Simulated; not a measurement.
# MoSTe/WSe2 (heterobilayer): band gap by G0W0 on LDA

Aim: the quasiparticle gap of MoSTe/WSe2 (heterobilayer), starting from LDA.

Main program and level: unnamed code; LDA, then G0W0 on it, plane waves, PAW.

### 1. The structure

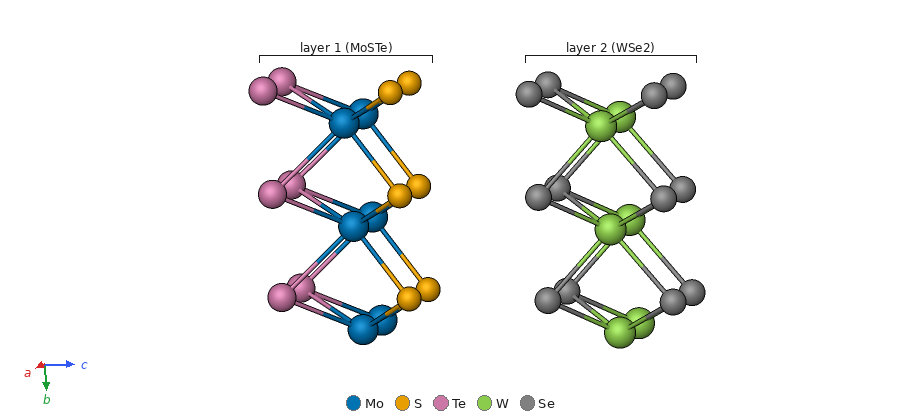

Start, viewed from the side, with the c axis across the page; molybdenum blue, sulfur orange, tellurium pink, tungsten green, selenium grey. 2×3×1 cells are drawn.

The cell holds 6 atoms: 1 Mo, 1 S, 1 Te, 1 W and 2 Se. Its edges and angles: a = 3.270 Å, b = 3.270 Å, c = 43.900 Å, α = 90.0°, β = 90.0°, γ = 120.0°. Regions: layer 1 (MoSTe), 3 atoms (1 Mo, 1 S and 1 Te); layer 2 (WSe2), 3 atoms (1 W and 2 Se). Vacuum lies along c.

The structure was relaxed with LDA. The runs that relaxed it are not among those shown. Spin-orbit coupling is left out unless a step names it. The Coulomb interaction is cut off across the vacuum.

### 2. Bands along the symmetry lines

The cheap functional maps the bands first; the places of the edges decide which points the dearer methods must see.

This step: DFT, LDA, plane waves, PAW; PAW set soft_1.

File input.yaml:

```yaml
crystal:
  lattice:
    - [3.2699375088, 0.0, 0.0]
    - [-1.6349687544, 2.8318489514, 0.0]
    - [0.0, 0.0, 43.9]
  atoms:
    - { symbol: Mo, position: [0.3333333333, 0.6666666667, 0.4252716979] }
    - { symbol: S, position: [0.6666666667, 0.3333333333, 0.4587684496] }
    - { symbol: Te, position: [0.6666666667, 0.3333333333, 0.3820193645] }
    - { symbol: W, position: [0.3333333333, 0.6666666667, 0.5802566344] }
    - { symbol: Se, position: [0.6666666667, 0.3333333333, 0.6179806355] }
    - { symbol: Se, position: [0.6666666667, 0.3333333333, 0.5424988879] }
  periodic: [true, true, false]
kpoints:
  mp_grid: { grid: [6, 6, 1] }
  band_path:
    path:
      - [0, 0, 0]
      - [0.5, 0, 0]
      - [0.3333333333333, 0.3333333333333, 0]
      - [0, 0, 0]
    npoints: 10
hamiltonian:
  xc: lda
  pseudopotentials: { kind: paw, paw: { folder: soft_1 }, xc_functional: pbe }
scf:
  occupations: { method: fermi_dirac, width: 0.02 }
  n_extra_bands: 6
output:
  eigenvalues: true
  write_density: true
  write_potential: true
  elf: true
  volumetric_format: npy
```

The run is started by

```bash
> dft run input.yaml --threads 4 --pin off --max-ram 17510MiB --backend cpu --events-out ev --progress --plain --runs-dir out
```

Numbers of over 12 decimals in the logs are rounded to 6 here.

What it wrote:

```text
scf.n_extra_bands = 6 over 41 filled bands (N_el = 82.0): the run solves 47 bands
Engine: dft, aarch64-unknown-linux-gnu
Pseudopotentials: kind: paw
Pseudopotential: Mo, paw, valence charge 14, recommended cutoff 420 eV (normal), soft_1/Mo.paw
Pseudopotential: S, paw, valence charge 6, recommended cutoff 420 eV (normal), soft_1/S.paw
Pseudopotential: Te, paw, valence charge 16, recommended cutoff 420 eV (normal), soft_1/Te.paw
Pseudopotential: W, paw, valence charge 14, recommended cutoff 420 eV (normal), soft_1/W.paw
Pseudopotential: Se, paw, valence charge 16, recommended cutoff 420 eV (normal), soft_1/Se.paw
Functional definition: SPW92
  exchange = slater_x
  correlation = pw_c
Crystal: 6 atoms, lattice volume = 406.513 Å³
Basis set: ecut = 420 eV, 8091 PW (Γ)
Bands: 47, of which v1, the nominal top of the filled ones, is band 41 counted from 1 (40 counted from 0)
Symmetry: 6 space group operations
Space group: P3m1 (ITA 156), of the structure as read, at distance tolerance 7.4e-5 Å
k-points: 7 of 36 (time reversal used)
Non-local potential: Mo, projectors of the file, l = 0: 3, l = 1: 2, l = 2: 2, l = 3: 1
Non-local potential: S, projectors of the file, l = 0: 2, l = 1: 2, l = 2: 1
Non-local potential: Te, projectors of the file, l = 0: 2, l = 1: 2, l = 2: 2, l = 3: 1
Non-local potential: W, projectors of the file, l = 0: 3, l = 1: 2, l = 2: 2, l = 3: 1
Non-local potential: Se, projectors of the file, l = 0: 2, l = 1: 2, l = 2: 3, l = 3: 1
PAW form: soft (Blöchl's): semilocal exchange-correlation on the pseudo side does not see the compensation charge
PAW frozen core: Mo, regenerated for the run's functional, and the local potential with it (the file was generated under x = pbe(κ = 0.804, μ = 0.219515), c = pbe(β = 0.066725))
PAW frozen core: S, regenerated for the run's functional, and the local potential with it (the file was generated under x = pbe(κ = 0.804, μ = 0.219515), c = pbe(β = 0.066725))
PAW frozen core: Te, regenerated for the run's functional, and the local potential with it (the file was generated under x = pbe(κ = 0.804, μ = 0.219515), c = pbe(β = 0.066725))
PAW frozen core: W, regenerated for the run's functional, and the local potential with it (the file was generated under x = pbe(κ = 0.804, μ = 0.219515), c = pbe(β = 0.066725))
PAW frozen core: Se, regenerated for the run's functional, and the local potential with it (the file was generated under x = pbe(κ = 0.804, μ = 0.219515), c = pbe(β = 0.066725))
PAW one-centre angular grid: Mo, 590 points (default); XC on 64 Gauss nodes
PAW one-centre angular grid: S, 110 points (default); XC on 64 Gauss nodes
PAW one-centre angular grid: Te, 590 points (default); XC on 64 Gauss nodes
PAW one-centre angular grid: W, 590 points (default); XC on 64 Gauss nodes
PAW one-centre angular grid: Se, 590 points (default); XC on 64 Gauss nodes
Initial wavefunctions: pseudopotential atomic-orbital guess
Functional: x = slater, c = lda
SCF iter   1: F=—  HF=-33441.779211 eV  |F-HF|=—  |Δ(HF+E_count)|=         —  Δρ=2.88e-2  dr2=6.18e0  ethr=3.10e-3  ⟨swp⟩=16.4  Hψ=2000  notcnv=0
preconditioner: auto → Resta (q_TF=auto, 2.089 Å⁻¹)  ε∞=2.9  [insulator: Δε(μ)=0.900 eV  Ē_g=7.997 eV  σ=0.020 eV  W_gap=1.00  n_scr=28 (ndim 8)  ℏωp=11.1 eV  f_vac=0.674  D(μ)=0.00/eV (n_scr^D=0)  ε∞_Penn≈2.9  vacuum switching on, ρ_ref=4.6e-3 e/Å³]
SCF iter   2: F=—  HF=-33440.942790 eV  |F-HF|=—  |Δ(HF+E_count)|=   8.36e-1  Δρ=2.31e-2  dr2=5.42e1  ethr=3.10e-3  ⟨swp⟩=4.9  Hψ=891  notcnv=0  defer=7  recentre
preconditioner: auto → LDOS  [metal: Δε(μ)=0.036 eV  Ē_g=7.425 eV  σ=0.020 eV  W_gap=0.36  n_scr=28 (ndim 8)  ℏωp=11.1 eV  f_vac=0.673  D(μ)=15.04/eV (n_scr^D=150)  β→1.0]
SCF iter   3: F=—  HF=-33440.783203 eV  |F-HF|=—  |Δ(HF+E_count)|=   1.60e-1  Δρ=1.78e-2  dr2=2.49e0  ethr=3.10e-3  ⟨swp⟩=4.9  Hψ=703  notcnv=0  defer=8
SCF iter   4: F=—  HF=-33440.740716 eV  |F-HF|=—  |Δ(HF+E_count)|=   4.25e-2  Δρ=1.13e-2  dr2=7.40e0  ethr=3.04e-3  ⟨swp⟩=4.3  Hψ=659  notcnv=0  defer=9  recentre
SCF iter   5: F=—  HF=-33440.254182 eV  |F-HF|=—  |Δ(HF+E_count)|=   4.87e-1  Δρ=2.85e-3  dr2=1.41e-1  ethr=3.04e-3  ⟨swp⟩=3.4  Hψ=597  notcnv=0  defer=9
SCF iter   6: F=—  HF=-33440.369819 eV  |F-HF|=—  |Δ(HF+E_count)|=   1.16e-1  Δρ=7.11e-3  dr2=1.52e0  ethr=1.72e-4  ⟨swp⟩=6.4  Hψ=851  notcnv=0  defer=8
SCF iter   7: F=—  HF=-33440.238497 eV  |F-HF|=—  |Δ(HF+E_count)|=   1.31e-1  Δρ=1.24e-3  dr2=1.02e-1  ethr=1.72e-4  ⟨swp⟩=5.9  Hψ=744  notcnv=0  defer=9
SCF iter   8: F=—  HF=-33440.233639 eV  |F-HF|=—  |Δ(HF+E_count)|=   4.86e-3  Δρ=8.44e-4  dr2=2.40e-2  ethr=1.24e-4  ⟨swp⟩=3.4  Hψ=536  notcnv=0  defer=10
SCF iter   9: F=—  HF=-33440.231781 eV  |F-HF|=—  |Δ(HF+E_count)|=   1.86e-3  Δρ=4.13e-4  dr2=1.37e-2  ethr=2.92e-5  ⟨swp⟩=3.1  Hψ=532  notcnv=0  defer=10
SCF iter  10: F=—  HF=-33440.229850 eV  |F-HF|=—  |Δ(HF+E_count)|=   1.93e-3  Δρ=4.37e-4  dr2=4.69e-3  ethr=1.67e-5  ⟨swp⟩=4.0  Hψ=493  notcnv=0  defer=10
SCF iter  11: F=—  HF=-33440.229123 eV  |F-HF|=—  |Δ(HF+E_count)|=   7.27e-4  Δρ=1.53e-4  dr2=1.02e-3  ethr=5.72e-6  ⟨swp⟩=2.9  Hψ=517  notcnv=0  defer=9
SCF iter  12: F=—  HF=-33440.228854 eV  |F-HF|=—  |Δ(HF+E_count)|=   2.68e-4  Δρ=7.92e-5  dr2=3.71e-5  ethr=1.24e-6  ⟨swp⟩=3.3  Hψ=537  notcnv=0  defer=9
SCF iter  13: F=—  HF=-33440.228634 eV  |F-HF|=—  |Δ(HF+E_count)|=   2.20e-4  Δρ=2.05e-5  dr2=3.03e-6  ethr=4.52e-8  ⟨swp⟩=3.4  Hψ=606  notcnv=0  defer=9
SCF iter  14: F=—  HF=-33440.228635 eV  |F-HF|=—  |Δ(HF+E_count)|=   9.49e-7  Δρ=6.09e-6  dr2=1.79e-7  ethr=3.70e-9  ⟨swp⟩=3.0  Hψ=614  notcnv=0  defer=9
SCF iter  15: F=-33440.228635 eV  HF=-33440.228635 eV  |F-HF|=5.23e-8  |Δ(HF+E_count)|=   5.30e-8  Δρ=2.31e-6  dr2=6.37e-8  ethr=1.22e-10  ⟨swp⟩=17.7  Hψ=1472  notcnv=0
SCF 1 converged in 15 iterations: F = -33440.228635 eV  dr2 = 6.37e-8
  greatest PAW one-centre occupation: 1.000 electrons in one spin orbital (limit 2), on the Se atom at site 4 (counted from 0), in its partial waves of l = 2
NSCF: frozen V_eff on 31 k-points
WARN: The output density's exchange-correlation potential varies sharply where the density is thin. Do not read a vacuum level from v_tot or v_xc, or from such a field of the output density. On a cell that repeats whose density bears no net charge and no dipole along the vacuum's axis use v_es (v_loc + v_h of the components); under efield.dipole_correction with no amplitude use v_es + v_field, which holds any externa [...]
SCF converged after 15 iterations
Free energy (F): -33440.228635 eV
Harris-Foulkes:  -33440.228635 eV  (|F-HF|=5.23e-8)
Internal energy: -33440.228634 eV  (E = F + TS)
E sigma→0 (E₀):  -33440.228634 eV
Entropy (-TS):   -0.000000 eV (-0.000 meV/atom)
Fermi energy:    -4.433754 eV
--- Per-component energies (eV) ---
  E_band       = -2620.680924
  E_kinetic    = 1353.681044
  E_local      = -434994.409244  (includes V_loc(G=0)·N_el)
  E_nonlocal   = -457.909425
  E_hartree    = 216714.312917
  E_xc         = -823.493653
  E_vxc        = -821.065921  (∫ρ·V_xc dr)
  E_paw        = -20612.955968  (= ΣΔE_a)
  E_vpaw       = -1129.630068  (= ΣTr[D̂ρ^β])
  E_aug_tail   = -0.000495  (compensation charges beyond the density's cutoff)
  E_ewald      = 205374.523564
  E_core_change = 6.022625  (= ΣΔE_core)
  E_smearing   = -0.000000  (= −TS)
  E_closure    = -0.000000  (closes the sum)
  Σ components = -33440.228635   (vs F -33440.228635, Δ=0.00e0)
--- Band table (eV; the first three rows and the last of 7) ---
  k-point 0: bands = [... 37 lower, -5.9368, -5.9368, -5.4940, -4.8112, -2.5661 (-2.5660°), -2.5661 (-2.5660°), -1.6377, -1.6377, ... 2 higher]
  k-point 1: bands = [... 37 lower, -6.4641, -6.0740, -5.5564, -5.1583, -3.2928, -2.8445, -2.5896, -2.4091, ... 2 higher]
  k-point 2: bands = [... 37 lower, -6.2499, -6.0973, -5.9362, -5.9064, -3.9172, -3.3021, -2.5850, -2.3261, ... 2 higher]
  k-point 6: bands = [... 37 lower, -7.5208, -6.9672, -5.6930, -4.7164, -4.0393, -3.1681, -3.0634, -2.2488, ... 2 higher]
  ° read free of the cell's end (the report's vacuum.weakly_bound_levels)
```

The job ended after 11 s (4 threads of Arm Neoverse V2, shared host; peak memory 0.98 GiB; 44 s of CPU time).

Numbers from this step:

| Property | Result |
| --- | --- |
| filled bands | 41 |
| gap | 0.5433 eV |
| valence top at | K |
| conduction bottom at | k = (0.200, 0.200, 0.000) |
| least direct gap | 0.6771 eV |
| cell height | 43.90 Å |
| thickness between outer atoms | 10.36 Å |
| ionisation potential (top face) | 5.382 eV |
| electron affinity (top face) | 4.839 eV |

The gap is indirect, with the least direct gap 0.13 eV higher.

The electronic bands at the labelled points (eV, zero at the top of the highest nominally filled band):

```
point  band 38  band 39  band 40  band 41  band 42  band 43  band 44  band 45
    Γ    -1.22    -1.22    -0.78    -0.09     2.15     2.15     3.08     3.08
    M    -1.40    -1.05    -0.93    -0.85     1.26     1.28     2.51     2.71
    K    -2.80    -2.25    -0.98     0.00     0.68     1.55     1.65     2.47
    Γ    -1.22    -1.22    -0.78    -0.09     2.15     2.15     3.08     3.08
```

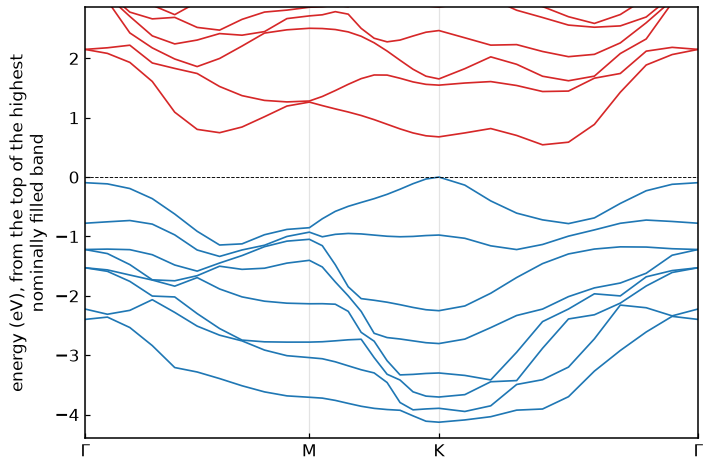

Electronic bands along the path; lines of filled and empty bands in two colours.

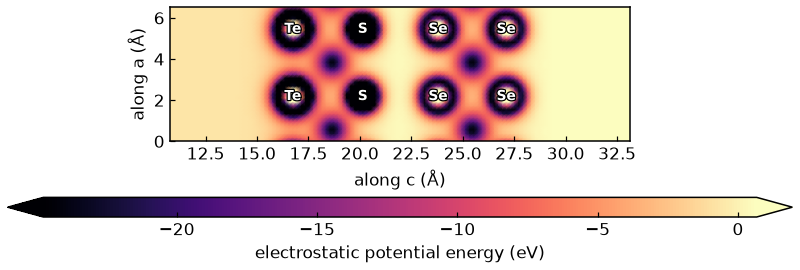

Electrostatic potential energy in the ca plane at fractional y = 0.333, with atoms of S and Te and Se within 0.2 Å of it. With pseudopotentials it is smooth inside the atoms' cores, unlike the true potential. The far vacuum is left out of the map.

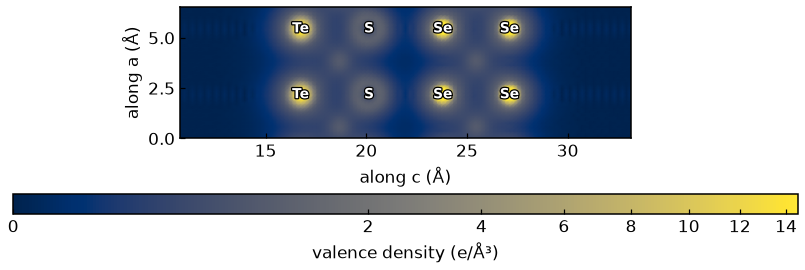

Valence density in the ca plane at fractional y = 0.333, with atoms of S and Te and Se within 0.2 Å of it. It is the smooth field of the valence electrons, not physical close to the nuclei. The colour scale is stretched toward low values. The far vacuum is left out of the map.

### 3. G0W0 on the 6×6×1 mesh

Now the one-shot GW correction: screening in the RPA, then the self-energy of the levels asked for. This step takes PAW set soft_1 files.

This step: G0W0 on LDA, plane waves, PAW; PAW set soft_1.

input.yaml, the sections that differ from step 2:

```yaml
kpoints:
  mp_grid: { grid: [6, 6, 1] }
scf:
  occupations: { method: fixed }
  convergence: { dr2_threshold: 1.0e-10 }
gw:
  n_empty_bands: 599
  ecut_chi: 75.0
  qp_bands: [v2, c2]
  qp_kpoints: band_edges
  screening: { model: contour_deformation }
# crystal, hamiltonian: as in step 2
# output: removed
```

What it wrote:

```text
[...]
Crystal: 6 atoms, lattice volume = 406.513 Å³
Basis set: ecut = 420 eV, 8091 PW (Γ)
Bands: 50, of which v1, the nominal top of the filled ones, is band 41 counted from 1 (40 counted from 0)
Symmetry: 6 space group operations
[...]
k-points: 7 of 36 (time reversal used)
[...]
SCF iter   1: F=—  HF=-33441.778667 eV  |F-HF|=—  |Δ(HF+E_count)|=         —  Δρ=2.89e-2  dr2=6.18e0  ethr=3.10e-3  ⟨swp⟩=6.9  Hψ=1602  notcnv=0  defer=41
[...]
SCF iter  22: F=-33440.228635 eV  HF=-33440.228635 eV  |F-HF|=7.28e-10  |Δ(HF+E_count)|=  1.46e-11  Δρ=3.80e-8  dr2=9.66e-12  ethr=1.00e-12  ⟨swp⟩=21.0  Hψ=1987  notcnv=0
SCF 1 converged in 22 iterations: F = -33440.228635 eV  dr2 = 9.66e-12
[...]
NSCF: frozen V_eff on 7 k-points
G₀W₀ screening: q 1/7
[... further progress lines ...]
SCF converged after 22 iterations
Free energy (F): -33440.228635 eV
[...]
Internal energy: -33440.228635 eV  (E = F + TS)
E sigma→0 (E₀):  -33440.228635 eV
Fermi energy:    -4.716458 eV
[...]
--- Band table (eV; the first three rows and the last of 7) ---
  k-point 0: bands = [... 37 lower, -5.9368, -5.9368, -5.4940, -4.8112, -2.5661 (-2.5661°), -2.5661 (-2.5661°), -1.6377 (-1.6377°), -1.6377 (-1.6377°), ... 5 higher]
  k-point 1: bands = [... 37 lower, -6.4641, -6.0740, -5.5564, -5.1583, -3.2927, -2.8445, -2.5896, -2.4091, ... 5 higher]
  k-point 2: bands = [... 37 lower, -6.2499, -6.0973, -5.9363, -5.9065, -3.9172, -3.3021, -2.5850, -2.3261, ... 5 higher]
  k-point 6: bands = [... 37 lower, -7.5207, -6.9672, -5.6930, -4.7165, -4.0393, -3.1681, -3.0634, -2.2488, ... 5 higher]
  ° read free of the cell's end (the report's vacuum.weakly_bound_levels)
--- G₀W₀: contour deformation, 8 samples at zero and on the imaginary axis and 1 off it, 36 q-points, 599 empty bands' worth ---
  eigenvalues of the whole cell's RPA ε∞ on this k-mesh (on a slab, of 1 + 4πα/V) = 1.2567, 5.7948, 5.7948; static W/v taken at q = 0 is 0.321312
  bands read: the sum over 640 bands ends inside a degenerate multiplet in 1 slot, whose members it reads at an even weight; the widest, k=0: bands 640 to 641 (counted from 1) at 1/2 each
  gw.qp_kpoints: band_edges: 7 of 7 stored k-points solved, in 1 pass; an edge of the gap read off the rows below is read off those points alone
    ik  band        ε_KS         Σx   Σc(E_QP)       V_xc       Z   E_QP_lin       E_QP  E_QP is
     0    40     -5.4940   -17.8017     0.9745   -16.9185  0.7222    -5.4030    -5.4028  root
     0    41     -4.8112   -18.7611     0.7349   -18.1746  0.7323    -4.6633    -4.6629  root
     0    42     -2.5661   -13.8146    -4.0877   -18.6151  0.7099    -1.8322    -1.8533  root
     0    43     -2.5661   -13.8146    -4.0877   -18.6151  0.7099    -1.8322    -1.8533  root
     1    40     -5.5564   -18.3918     1.2366   -17.2197  0.7241    -5.4920    -5.4918  root
     1    41     -5.1583   -18.9956     0.9575   -18.1760  0.7311    -5.0208    -5.0205  root
     1    42     -3.2927   -12.9003    -3.7680   -17.3648  0.7301    -2.5779    -2.5962  root
     1    43     -2.8445   -13.2952    -4.0854   -18.1211  0.7278    -2.0854    -2.1040  root
     2    40     -5.9363   -18.4639     1.3011   -17.2353  0.7227    -5.8639    -5.8638  root
     2    41     -5.9065   -19.1794     1.7433   -17.4245  0.7360    -5.9181    -5.9181  root
     2    42     -3.9172   -13.6001    -3.8383   -18.1778  0.7243    -3.1588    -3.1778  root
     2    43     -3.3021   -14.9077    -3.9574   -19.6410  0.7107    -2.5041    -2.5262  root
     3    40     -5.6444   -17.8548     1.3436   -16.4709  0.7372    -5.6847    -5.6846  root
     3    41     -5.5695   -18.5133     1.7170   -16.7312  0.7447    -5.6347    -5.6346  root
     3    42     -3.4536   -16.4193    -4.2992   -21.6191  0.7017    -2.5190    -2.5530  root
     3    43     -3.4354   -13.8526    -4.2741   -18.8690  0.7102    -2.6670    -2.6931  root
     4    40     -5.7118   -18.8045     1.3433   -17.5433  0.7261    -5.6297    -5.6295  root
     4    41     -5.5003   -19.4506     1.1623   -18.4275  0.7270    -5.3616    -5.3611  root
     4    42     -4.1291   -13.5354    -3.5043   -17.7614  0.7322    -3.3924    -3.4074  root
     4    43     -3.2681   -14.2899    -4.1514   -19.2123  0.7124    -2.4718    -2.4971  root
     5    40     -5.8081   -18.4051     0.8331   -17.7670  0.7200    -5.6141    -5.6131  root
     5    41     -5.2325   -18.5615     0.9523   -17.7146  0.7370    -5.1270    -5.1271  root
     5    42     -3.8306   -14.2076    -3.8095   -18.7601  0.7190    -3.0675    -3.0876  root
     5    43     -3.1383   -15.7365    -4.4817   -21.0651  0.6962    -2.2582    -2.2913  root
     6    40     -5.6930   -18.3593     0.4400   -18.1926  0.7193    -5.4211    -5.4197  root
     6    41     -4.7165   -18.5472     0.4762   -18.2410  0.7368    -4.5470    -4.5465  root
     6    42     -4.0393   -15.6003    -3.8933   -20.3256  0.7110    -3.1832    -3.2074  root
     6    43     -3.1681   -13.3156    -4.0190   -18.0792  0.7222    -2.4043    -2.4236  root
```

It took 11 min on 4 threads; peak memory 7.4 GiB; 43 min of CPU time.

This step gave:

| Property | Result |
| --- | --- |
| bands summed | 640 |
| plane waves in the screening matrix | 565 |
| q-points in the mesh | 36 |
| G0W0 gap on the mesh | 1.139 eV |
| k of the valence top | 0.3333, 0.3333, 0 |
| k of the conduction bottom | 0.1667, 0.1667, 0 |
| starting gap on the mesh | 0.5873 eV |
| Z at the valence top | 0.7368 |
| Z at the conduction bottom | 0.7322 |
| least direct G0W0 gap on the computed points | 1.339 eV |

The gap on the mesh goes from 0.59 eV to 1.14 eV, a correction of +0.55 eV. Between the two edge states, bare exchange in place of the xc potential would open the gap by 4.53 eV, and correlation takes back 3.98 eV. The start differs from the 0.54 eV found before because this mesh misses an edge.

Limits: finite bands, cutoff and mesh; coarse mesh for a sheet; no spin-orbit coupling. v1 is the top filled band, c1 the lowest empty one. Levels before and after the correction, in eV, zero at the valence-band top of each column:

```
           conduction bottom  valence top
Kohn-Sham               0.59         0.00
     G0W0               1.14         0.00
```

```
                        level  occupation  energy (eV)
Kohn-Sham  (0.167 0.167 0) v2           2       -0.995
Kohn-Sham  (0.167 0.167 0) v1           2       -0.784
Kohn-Sham  (0.167 0.167 0) c1           0        0.587
Kohn-Sham  (0.167 0.167 0) c2           0        1.448
Kohn-Sham  (0.333 0.333 0) v2           2       -0.977
Kohn-Sham  (0.333 0.333 0) v1           2        0.000
Kohn-Sham  (0.333 0.333 0) c1           0        0.677
Kohn-Sham  (0.333 0.333 0) c2           0        1.548
     G0W0  (0.167 0.167 0) v2           2       -1.083
     G0W0  (0.167 0.167 0) v1           2       -0.815
     G0W0  (0.167 0.167 0) c1           0        1.139
     G0W0  (0.167 0.167 0) c2           0        2.049
     G0W0  (0.333 0.333 0) v2           2       -0.873
     G0W0  (0.333 0.333 0) v1           2        0.000
     G0W0  (0.333 0.333 0) c1           0        1.339
     G0W0  (0.333 0.333 0) c2           0        2.123
```

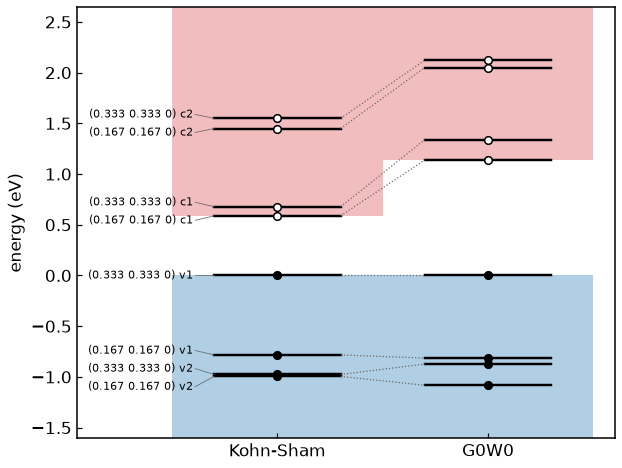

Levels before and after the correction. Shaded: valence and conduction bands. Filled marks are occupied levels, open marks empty ones.

How the two edges are built up, in eV (the quasiparticle level is the starting level plus Σx plus Σc less Vxc):

```
 run               edge  start      Σx     Σc     Vxc     Z     QP
G0W0        valence top  -4.72  -18.55   0.48  -18.24  0.74  -4.55
G0W0  conduction bottom  -4.13  -13.54  -3.50  -17.76  0.73  -3.41
```

The mesh misses an edge: the LDA gap is 0.59 eV on it and 0.54 eV over path and its own mesh together. Taking the shift of +0.55 eV as rigid gives 1.10 eV for the zone.

[end of part 1 of 2]

[Paths, hosts, dates, memory and timing lines, banners, echoed tables and standing remarks are left out of the program output.]

[Logs are printed without paths, hosts, clocks, repeated set-up lines and the standing remarks that a program may print on its own settings, such as how far it seeks lower states.]

[Runs of the session that timed out or met a known fault of the program may be left out.]

[Cells called generated may have been cut or substituted from an entry of the Crystallography Open Database or the Materials Project.]

[Hosts, paths, dates, database ids (printed as entryN), source tags and the programs' standing remarks are cut or masked in the printed files.]
